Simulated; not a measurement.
# Relaxation around In on the Na site in NaCl

In on the Na site in NaCl, a crystal with space group Fm3̄m: neutral, in a supercell of 64 atoms. The atoms were relaxed with PBEsol.

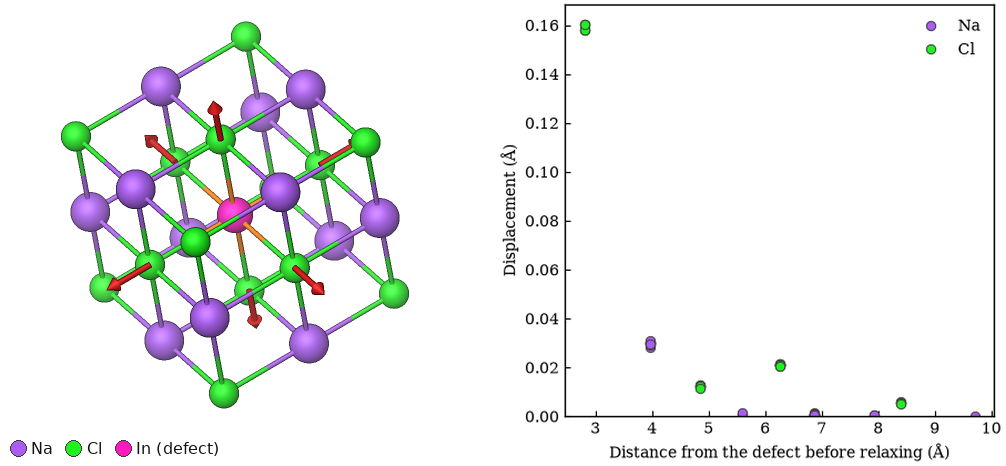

Left: the surroundings of the defect before relaxing, with arrows 9 times as long as the displacements. Right: how far each other atom moves.

The nearest neighbours of the In atom are six Cl. Their distance from it grows from 2.80 to 2.96 Å on average. The largest displacement of another atom is 0.16 Å; beyond 5.6 Å, half the shortest distance between a defect and its periodic image, no atom moves by more than 0.03 Å.

Run time: 28 s on 4 threads of Arm Neoverse V2, shared host (relaxation of atoms, PBEsol, Na31InCl32, 64 atoms, k-mesh 1×1×1, cutoff 420 eV).
